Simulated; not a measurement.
ScAl$_{3}$: band-structure calculation

System: ScAl$_{3}$ (I4/mmm, 4 atoms in the cell).
Method: DFT PBE, scalar-relativistic, plane waves, PAW, no spin polarisation.

The structure was made by a generator, so it may or may not be a known phase. Figures and captions count atoms from 1; the log counts them from 0 in places.

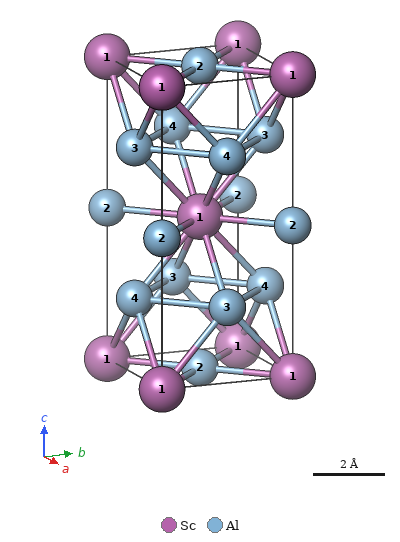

Figure 1. The structure (ball-and-stick view of the cell 2 times as large as that of the calculation, set on its symmetry axes, seen slightly off an axis; atoms are numbered from 1 in the order of the input).

Input file
```yaml
crystal:
  lattice:
    - [-2.0116635417, 2.0116635417, 4.4091068362]
    - [2.0116635417, -2.0116635417, 4.4091068362]
    - [2.0116635417, 2.0116635417, -4.4091068362]
  atoms:
    - { symbol: Sc, position: [0.0, 0.0, 0.0] }
    - { symbol: Al, position: [0.5, 0.5, 0.0] }
    - { symbol: Al, position: [0.75, 0.25, 0.5] }
    - { symbol: Al, position: [0.25, 0.75, 0.5] }
basis:
  ecutwfc: 420
kpoints:
  mp_grid: { grid: [16, 16, 16] }
  band_path:
    path:
      - [[0.0, 0.0, 0.0], [0.0, 0.0, 0.5], [0.25, 0.25, 0.25], [0.0, 0.5, 0.0], [0.0, 0.0, 0.0], [0.5, 0.5, -0.5], [0.30204146, 0.69795854, -0.30204146]]
      - [[-0.30204146, 0.30204146, 0.30204146], [0.0, 0.0, 0.0]]
      - [[0.0, 0.0, 0.5], [-0.10408292, 0.10408292, 0.5]]
      - [[0.5, 0.5, -0.10408292], [0.5, 0.5, -0.5]]
    npoints: 14
hamiltonian:
  xc: pbe
scf:
  occupations: { method: gaussian, width: 0.1 }
  n_extra_bands: 10
output:
  forces: true
  stress: true
  eigenvalues: true
  populations: true
  dos: { projected: true, de: 0.02, nscf_kmesh: { grid: [20, 20, 20] } }
  bader: true
  write_density: true
  write_potential: true
  elf: true
  volumetric_format: npy
```

Run as:
```bash
dft run input.yaml --threads 1 --pin off --max-ram 2560MiB --backend cpu --events-out ev --progress --plain --runs-dir out
```

What the program printed
```
scf.n_extra_bands = 10 over 10 filled bands (N_el = 20.0): the run solves 20 bands
Engine: dft, x86_64-unknown-linux-gnu
Pseudopotentials: kind: paw
Pseudopotential: Sc, paw, valence charge 11, recommended cutoff 420 eV (normal), Sc.paw
Pseudopotential: Al, paw, valence charge 3, recommended cutoff 420 eV (normal), Al.paw
Functional definition: PBE
  parameter kappa = 0.804
  parameter beta = 0.06672455060314922
  exchange = pbe_x(kappa = kappa, mu = beta*pi^2/3)
  correlation = pbe_c(beta = beta)
Crystal: 4 atoms, lattice volume = 71.371 Å³
Basis set: ecut = 420 eV, 1371 PW (Γ), exchange–correlation on 72×72×72 points (8 copies of the dense FFT grid, shifted against one another)
Bands: 20, of which v1, the nominal top of the filled ones, is band 10 counted from 1 (9 counted from 0)
Symmetry: 16 space group operations
Space group: I4/mmm (ITA 139), of the structure as read, at distance tolerance 4.1e-5 Å
k-points: 349 of 4096
Non-local potential: Sc, projectors of the file, l = 0: 3, l = 1: 2, l = 2: 3, l = 3: 1
Non-local potential: Al, projectors of the file, l = 0: 2, l = 1: 2, l = 2: 1
PAW form: soft (Blöchl's): semilocal exchange-correlation on the pseudo side does not see the compensation charge
PAW one-centre angular grid: Sc, 590 points (default); XC on 64 Gauss nodes
PAW one-centre angular grid: Al, 110 points (default); XC on 64 Gauss nodes
Initial density: superposition of atomic densities (neutral atoms: chi_scale 0, normalization atom), corrected by the library's trained network
Initial wavefunctions: pseudopotential atomic-orbital guess
Functional: x = pbe(κ = 0.804, μ = 0.2195149727645171), c = pbe(β = 0.06672455060314922)
SCF iter   1: F=—  HF=-3749.782347 eV  |F-HF|=—  |Δ(HF+E_count)|=         —  Δρ=3.15e-3  dr2=1.42e-2  ethr=1.77e-3  ⟨swp⟩=5.4  Hψ=37265  notcnv=0  defer=93
preconditioner: auto → Kerker (q_TF=auto, 2.207 Å⁻¹)  [metal: Δε(μ)=0.008 eV  Ē_g=7.393 eV  σ=0.100 eV  W_gap=0.05  n_scr=10 (ndim 8)  ℏωp=15.2 eV  f_vac=0.000  D(μ)=2.00/eV (n_scr^D=14)]
SCF iter   2: F=—  HF=-3749.779798 eV  |F-HF|=—  |Δ(HF+E_count)|=   2.55e-3  Δρ=1.95e-3  dr2=5.70e-3  ethr=7.12e-5  ⟨swp⟩=1.0  Hψ=9772  notcnv=0  defer=172
SCF iter   3: F=—  HF=-3749.778357 eV  |F-HF|=—  |Δ(HF+E_count)|=   1.44e-3  Δρ=2.01e-4  dr2=2.98e-5  ethr=2.85e-5  ⟨swp⟩=2.3  Hψ=7332  notcnv=0  defer=172
SCF iter   4: F=—  HF=-3749.778376 eV  |F-HF|=—  |Δ(HF+E_count)|=   1.84e-5  Δρ=4.83e-5  dr2=2.36e-6  ethr=1.49e-7  ⟨swp⟩=2.6  Hψ=9366  notcnv=0  defer=172
SCF iter   5: F=—  HF=-3749.778375 eV  |F-HF|=—  |Δ(HF+E_count)|=   4.38e-7  Δρ=9.62e-6  dr2=1.04e-7  ethr=1.18e-8  ⟨swp⟩=2.6  Hψ=8628  notcnv=0  defer=172
SCF iter   6: F=-3749.778375 eV  HF=-3749.778375 eV  |F-HF|=5.94e-10  |Δ(HF+E_count)|=   1.52e-8  Δρ=1.61e-6  dr2=1.82e-9  ethr=5.00e-10  ⟨swp⟩=10.0  Hψ=39016  notcnv=0
SCF 1 converged in 6 iterations: F = -3749.778375 eV  dr2 = 1.82e-9
  greatest PAW one-centre occupation: 0.998 electrons in one spin orbital (limit 2), on the Sc atom at site 0 (counted from 0), in its partial waves of l = 0
NSCF: frozen V_eff on 130 k-points
NSCF: frozen V_eff on 641 k-points
SCF converged after 6 iterations
Free energy (F): -3749.778375 eV
Harris-Foulkes:  -3749.778375 eV  (|F-HF|=5.94e-10)
Internal energy: -3749.768105 eV  (E = F + TS)
E sigma→0 (E₀):  -3749.773240 eV
Entropy (-TS):   -0.010270 eV (-2.567 meV/atom)
Fermi energy:    8.392024 eV
--- Per-component energies (eV) ---
  E_band       = -135.409663
  E_kinetic    = 330.364057
  E_local      = -1020.348576  (includes V_loc(G=0)·N_el)
  E_nonlocal   = 114.502971
  E_hartree    = 392.294767
  E_xc         = -224.025259
  E_vxc        = -216.716967  (∫ρ·V_xc dr)
  E_paw        = -2358.061378  (= ΣΔE_a)
  E_vpaw       = -127.801184  (= ΣTr[D̂ρ^β])
  E_aug_tail   = 0.000004  (compensation charges beyond the density's cutoff)
  E_ewald      = -984.494691
  E_smearing   = -0.010270  (= −TS)
  E_closure    = -0.000000  (closes the sum)
  Σ components = -3749.778375   (vs F -3749.778375, Δ=0.00e0)
--- Forces (eV/Å), atoms counted from 1 ---
  atom   1  Sc     0.00000000     0.00000000    -0.00000000
  atom   2  Al     0.00000000    -0.00000000    -0.00000000
  atom   3  Al     0.00000000     0.00000000     0.00000000
  atom   4  Al    -0.00000000    -0.00000000    -0.00000000
  max |Σ_I F_I| component: 1.73e-18 eV/Å
--- Stress (GPa, compression-positive) ---
       -0.016005      -0.000000       0.000000
       -0.000000      -0.016005       0.000000
        0.000000       0.000000      -0.013660
  P = ⅓ Tr σ = -0.0152 GPa (-0.152 kbar)
--- Band table (eV; the first three rows and the last of 349) ---
  k-point 0: bands = ["-40.4766", "-19.1689", "-19.1510", "-19.1510", "-1.0087", "5.8715", "6.1712", "7.3901", "7.3901", "7.5151", "9.8368", "9.9784", "9.9784", "10.1259", "10.7013", "12.8820", "12.8820", "12.9887", "14.0510", "15.5100"]
  k-point 1: bands = ["-40.4764", "-19.1687", "-19.1524", "-19.1521", "-0.9344", "5.9322", "6.1151", "7.0584", "7.3836", "7.3872", "9.2780", "10.1572", "10.2593", "10.5793", "10.7273", "12.9084", "12.9463", "13.0940", "14.3310", "15.3735"]
  k-point 2: bands = ["-40.4761", "-19.1682", "-19.1561", "-19.1553", "-0.7131", "5.9598", "6.0982", "6.4134", "7.0980", "7.3814", "8.4101", "10.5712", "10.8091", "10.8554", "11.1357", "12.7801", "13.0275", "13.6855", "13.8459", "15.1986"]
  k-point 348: bands = ["-40.4764", "-19.1742", "-19.1515", "-19.1515", "0.5201", "1.3977", "6.6315", "7.4200", "7.4200", "8.6205", "9.8828", "9.8828", "10.3053", "11.9584", "13.0762", "13.7443", "14.0256", "14.0256", "14.2282", "15.7548"]
--- Löwdin populations: 4 sites ---
  site symbol       q [e]
     0     Sc     10.4740
     1     Al      3.0874
     2     Al      3.1565
     3     Al      3.1565
  spilling = 0.006280 (of n_electrons = 20.000000)
--- Bader charges: 4 sites ---
  site symbol  charge [e]  shift [e]
     0     Sc      1.2034     0.0000
     1     Al     -0.3518     0.0000
     2     Al     -0.4257     0.0000
     3     Al     -0.4258     0.0000
  estimated error of the sums over rays = 6.3e-4 e
```

File populations.tsv
```
# site	symbol	l	j	q
# orbitals = lowdin
# n_electrons = 20.000000
# spilling = 0.006280
0	Sc	0_3S	-	1.922716
0	Sc	0_4S	-	0.388863
0	Sc	1_3P	-	5.982073
0	Sc	2_3D	-	2.180319
1	Al	0_3S	-	1.023434
1	Al	1_3P	-	2.063933
2	Al	0_3S	-	0.903987
2	Al	1_3P	-	2.252544
3	Al	0_3S	-	0.903987
3	Al	1_3P	-	2.252544
```

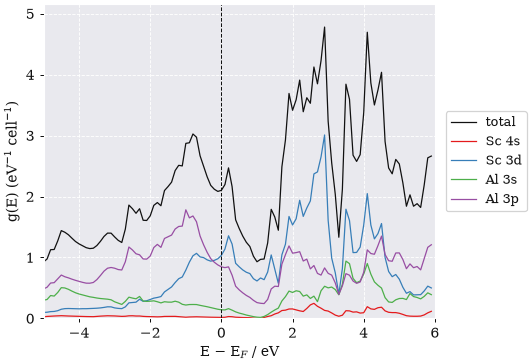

Figure 2. Density of states (projected on Löwdin-orthogonalised atomic shells), with energies from the Fermi level. There are states at the Fermi level: a metal at this level of theory.

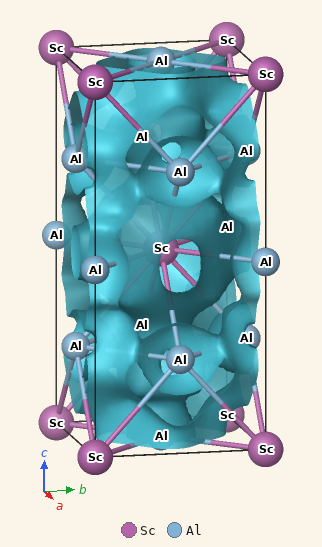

Figure 3. Isosurface of the ELF at 0.55 (cyan), seen at an oblique angle. Core shells and regions of very low density are left out. Sticks mark near contacts. The outline is the cell set on symmetry axes. Values along the shortest contacts: Sc–Al (2.84 Å): the ELF is about 0.30 at the midpoint (no localised pair between them). Al–Al (2.84 Å): the ELF peaks at about 0.70 between the atoms. Core electrons are frozen (PAW), so the fields are smoothed inside the atomic spheres.

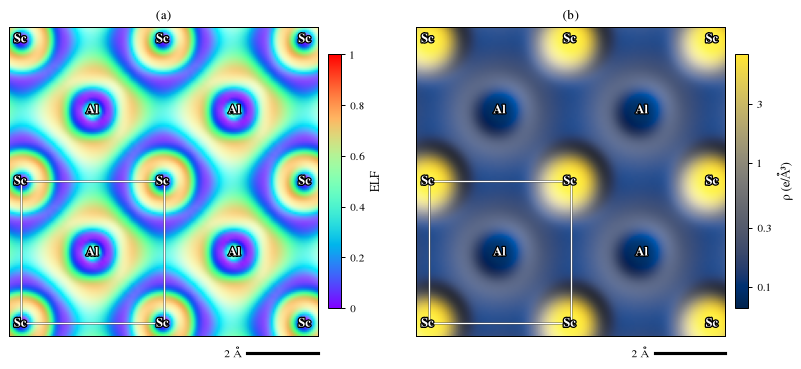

Figure 4. (a) electron localisation function; (b) valence pseudo-density on the (001) plane of the conventional cell. Sc–Al (2.84 Å): ρ is about 0.18 e/Å³ halfway; the ELF is about 0.30 at the midpoint (no localised pair between them). Away from the nuclei the density in this plane falls to 0.12 e/Å³ at its lowest. The strong features right at Sc lie inside the PAW spheres (semicore, d or f shells) and say nothing about bonding.

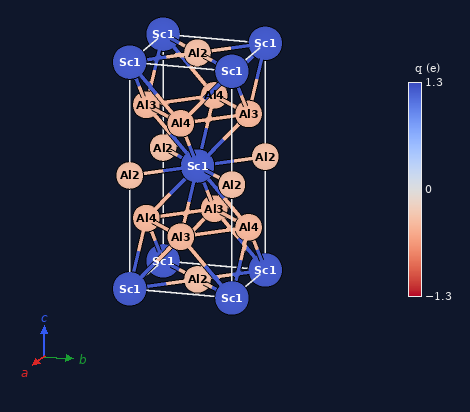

Figure 5. Bader charges, as the colour of each atom (ball-and-stick view of the cell 2 times as large as that of the calculation, set on its symmetry axes, seen at an oblique angle; atoms are numbered from 1 in the order of the input). By element: Sc +1.20 and Al −0.43 to −0.35 e.

Key numbers

- outcome: converged
- space group (tolerance 0.01 Å): I4/mmm (139)
- electrons treated: 20
- free energy: −3749.7784 eV
- Fermi energy: 8.392 eV
- gap on the k-point mesh: none (metallic)
- pressure: −0.02 GPa
- largest force (length of the vector): under 0.001 eV/Å
- hardware: 1 thread of AMD EPYC (Zen 3), 189 GiB of memory available, shared host
- wall time: 2.6 min
- peak memory: 0.85 GiB
